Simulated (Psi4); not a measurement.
**UMP3/pcseg-0 (density fitting, density fitting for correlation) run of C2HN (SMILES C#C[N])**

What is the vertical electron affinity of C2HN at UMP3/pcseg-0 (density fitting, density fitting for correlation)? 

Program for the calculation: Psi4 1.11.

### 1 The molecule

C2HN has 4 atoms, charge 0, and is taken as a triplet. As SMILES, `C#C[N]`. The shape is that of a GFN2-xTB (4 decimals) optimisation.

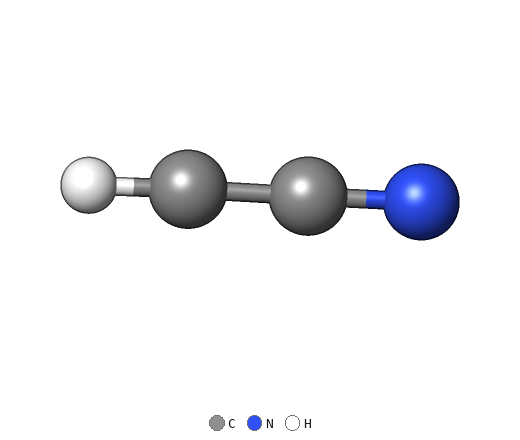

The structure, seen from a chosen angle (carbon grey, nitrogen blue, hydrogen white).

### 2 The energy at UMP3/pcseg-0 (density fitting, density fitting for correlation)

Input file c2hn.sdf:

```

     RDKit          3D

  4  3  0  0  0  0  0  0  0  0999 V2000
   -0.3955    0.4756   -0.2642 C   0  0  0  0  0  2  0  0  0  0  0  0
    0.3561   -0.4196    0.2359 C   0  0  0  0  0  2  0  0  0  0  0  0
    1.0731   -1.2601    0.6994 N   0  0  0  0  0  1  0  0  0  0  0  0
   -1.0336    1.2041   -0.6711 H   0  0  0  0  0  0  0  0  0  0  0  0
  2  1  1  0
  3  2  1  0
  4  1  1  0
M  RAD  3   1   3   2   3   3   3
M  END
$$$$
```

Input file run.py:

```python
import psi4
from rdkit import Chem

psi4.set_memory('1600 MB')
psi4.set_num_threads(1)
psi4.set_output_file('psi4.out', False)

rd = Chem.SDMolSupplier('c2hn.sdf', removeHs=False, sanitize=False)[0]
xyz = rd.GetConformer().GetPositions()
atoms = '\n'.join(f'{a.GetSymbol()} {x:.4f} {y:.4f} {z:.4f}' for a, (x, y, z) in zip(rd.GetAtoms(), xyz))
m = psi4.geometry('0 3\n' + atoms + '')

psi4.set_options({
    'reference': 'uhf',
    'scf_type': 'df',
    'mp_type': 'df',
})

e = psi4.energy("mp3/pcseg-0")
print('E =', round(e, 9))
for k, v in sorted(psi4.core.scalar_variables().items()):
    print(f'{k:45s} {v:18.10f}')
```

Run with:

```console
$ python run.py
```

psi4.out, cut to the lines that bear on the results:

```text
[...]
  Running in c1 symmetry.
[...]
  Nuclear repulsion =   47.978075107429348
[...]
  Multiplicity = 3
[...]
  Nalpha       = 11
  Nbeta        = 9
[...]
    Number of basis functions: 29
[...]
   @DF-UHF iter   1:  -130.21998840062008   -9.17121e-01   9.31795e-03 DIIS/ADIIS
[...]
   @DF-UHF iter  15:  -130.30985990769125   -3.41061e-13   4.23937e-09 DIIS
[...]
   @S^2 Observed:                2.347123112E+00
[...]
    Orbital Energies [Eh]
    ---------------------
    Alpha Occupied:
       1A    -15.638792     2A    -11.320994     3A    -11.286024
       4A     -1.297128     5A     -1.079900     6A     -0.777551
       7A     -0.621998     8A     -0.600124     9A     -0.600116
      10A     -0.442531    11A     -0.442501
    Alpha Virtual:
      12A      0.201160    13A      0.253008    14A      0.253048
      15A      0.345787    16A      0.366323    17A      0.836340
      18A      0.935098    19A      0.935210    20A      0.989165
      21A      1.023287    22A      1.088987    23A      1.088994
      24A      1.242850    25A      1.425986    26A      1.449048
[...]
  @DF-UHF Final Energy:  -130.30985990769125
   => Energetics <=
    Nuclear Repulsion Energy =             47.9780751074293477
    One-Electron Energy =                -269.7757774460712881
    Two-Electron Energy =                  91.4878424309507210
    Total Energy =                       -130.3098599076912478
  UHF NO Occupations:
  HONO-2 :    9  A 1.9165628
  HONO-1 :   10  A 1.0000000
[...]
 Multipole Moments:
 ------------------------------------------------------------------------------------
     Multipole            Electronic (a.u.)      Nuclear  (a.u.)        Total (a.u.)
 ------------------------------------------------------------------------------------
 L = 1.  Multiply by 2.5417464519 to convert [e a0] to [Debye]
 Dipole X            :          0.5038653           -1.2957907           -0.7919254
 Dipole Y            :         -0.5895540            1.5100156            0.9204616
 Dipole Z            :          0.3305367           -0.8414526           -0.5109159
 Magnitude           :                                                    1.3173574
[...]
	DF-SCS-MP2 Total Energy (a.u.)     :  -130.51406282640068
	DF-SOS-MP2 Total Energy (a.u.)     :  -130.50958985601096
	DF-SCS(N)-MP2 Total Energy (a.u.)  :  -130.41459827805110
[...]
	DF-MP2 Total Energy (a.u.)         :  -130.52300876718010
[...]
	DF-MP3 Total Energy (a.u.)         :  -130.53513071104572
[...]
```

It took 2.2 s on 1 thread of AMD EPYC 7B13 (Zen 3), shared host; peak memory 0.22 GiB.

### 3 The doublet anion at the same level

Input file calc.in:

```
memory 1600 mb

molecule {
  -1 2
  C     -0.395460     0.475640    -0.264250
  C      0.356060    -0.419630     0.235850
  N      1.073050    -1.260060     0.699440
  H     -1.033650     1.204050    -0.671050
}

set globals {
  reference uhf
  scf_type df
  mp_type df
}

energy("mp3/pcseg-0")
```

Run with:

```console
$ psi4 -n 1 calc.in calc.out
```

calc.out, cut to the lines that bear on the results:

```text
[...]
  Running in c1 symmetry.
[...]
  Nuclear repulsion =   47.978613917410698
[...]
  Multiplicity = 2
[...]
  Nalpha       = 11
  Nbeta        = 10
[...]
    Number of basis functions: 29
[...]
   @DF-UHF iter   1:  -130.18560484722815   -8.82687e-01   1.31805e-02 ADIIS/DIIS
[...]
   @DF-UHF iter  61:  -130.27783745373338   -1.47793e-12   3.15770e-09 DIIS
[...]
   @S^2 Observed:                8.685520179E-01
[...]
  @DF-UHF Final Energy:  -130.27783745373338
   => Energetics <=
    Nuclear Repulsion Energy =             47.9786139174106978
    One-Electron Energy =                -276.0456373149650062
    Two-Electron Energy =                  97.7891859438209110
    Total Energy =                       -130.2778374537333832
  UHF NO Occupations:
  HONO-2 :    9  A 1.9973376
  HONO-1 :   10  A 1.9454817
[...]
 Multipole Moments:
 ------------------------------------------------------------------------------------
     Multipole            Electronic (a.u.)      Nuclear  (a.u.)        Total (a.u.)
 ------------------------------------------------------------------------------------
 L = 1.  Multiply by 2.5417464519 to convert [e a0] to [Debye]
 Dipole X            :          0.8117365           -1.2958194           -0.4840830
 Dipole Y            :         -0.9781635            1.5099535            0.5317901
 Dipole Z            :          0.5457413           -0.8413917           -0.2956504
 Magnitude           :                                                    0.7775257
[...]
	DF-SCS-MP2 Total Energy (a.u.)     :  -130.52522676508573
	DF-SOS-MP2 Total Energy (a.u.)     :  -130.52126796301928
	DF-SCS(N)-MP2 Total Energy (a.u.)  :  -130.39761016626190
[...]
	DF-MP2 Total Energy (a.u.)         :  -130.53314436921863
[...]
	DF-MP3 Total Energy (a.u.)         :  -130.53685607278859
[...]
```

Wall time 2.4 s (1 thread of AMD EPYC 7B13 (Zen 3), shared host); peak memory 0.19 GiB.

### 4 What came out

Level: UMP3/pcseg-0 (density fitting, density fitting for correlation).

```
                                                                 quantity          value
                                               triplet C2HN: total energy  -130.53513 Eh
 triplet C2HN: HOMO energy (Hartree–Fock orbitals) (highest over α and β)      -12.04 eV
  triplet C2HN: LUMO energy (Hartree–Fock orbitals) (lowest over α and β)        2.05 eV
                                         triplet C2HN: correlation energy     -225.3 mEh
                          triplet C2HN: ⟨S²⟩ of the reference determinant          2.347
                                              doublet anion: total energy  -130.53686 Eh
doublet anion: HOMO energy (Hartree–Fock orbitals) (highest over α and β)       -0.44 eV
 doublet anion: LUMO energy (Hartree–Fock orbitals) (lowest over α and β)        9.72 eV
                                        doublet anion: correlation energy     -259.0 mEh
                         doublet anion: ⟨S²⟩ of the reference determinant          0.869
                        vertical electron affinity (to the doublet anion)       0.047 eV
```

At fixed nuclei the extra electron is bound by 0.05 eV (1.1 kcal/mol). The basis has no diffuse functions, so the error can pass this value. ⟨S²⟩ (triplet C2HN) is 2.35 where a pure triplet has 2.00: the reference is spin-contaminated. ⟨S²⟩ (doublet anion) is 0.87 where a pure doublet has 0.75: the reference is spin-contaminated.
